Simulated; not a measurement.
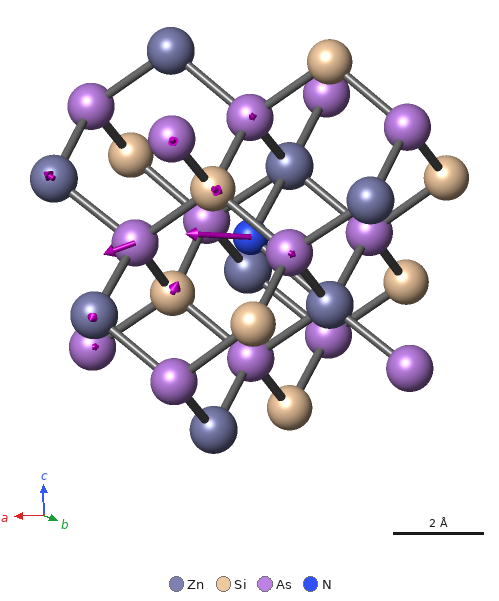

A relaxation of a defect cell of composition Zn$_{16}$Si$_{16}$As$_{32}$N. The starting structure is drawn; purple arrows show the displacements, at their true length.

Style: ball-and-stick. Shown: the atoms within 5.0 Å of the atom that moves most (axes of the cell of the calculation (origin shifted)), from a free direction.

All numbers below come from an electronic-structure code, DFT, PBEsol, PAW, plane waves. (plane-wave cutoff 420 eV; k-point mesh 1 × 1 × 1; mesh shifted by (0.25, 0.25, 0.25); collinear spin; atoms relaxed in a fixed cell; force threshold 0.03 eV/Å; at most 80 steps)

**Describe the change and its energy.**

Over 18 geometry steps the energy falls by 3.466 eV per cell of the calculation. Largest force component: 1.2 eV/Å at the start, 0.022 eV/Å at the end. The largest move is that of the N atom, 1.61 Å roughly along +a. By element the largest moves are N 1.61 Å, As 0.77 Å, Si 0.38 Å, Zn 0.32 Å. The cell stays as it was. Among the contacts that change: N–Zn 2.428 → 3.715 Å, N–Zn 2.394 → 3.627 Å, As–N 2.757 → 1.915 Å, As–Si 2.386 → 3.161 Å. New bonds form: As–N (2.76 → 1.92 Å), N–Si (2.38 → 1.77 Å), N–Si (2.44 → 1.71 Å). Bonds break: As–Si (2.39 → 3.16 Å). Among the angles between lasting bonds that change: Zn–As–Zn 106.2° → 130.6°, As–Si–As 108.2° → 88.7°, As–Si–As 108.7° → 125.0°. The run may lie on a higher electronic state than the lowest, so the end point isn't shown to be the ground-state structure. The run took 92 s on 1 × NVIDIA GB300 Max-Q with 8 threads of Arm Neoverse-V2, peak memory 2.3 GiB.
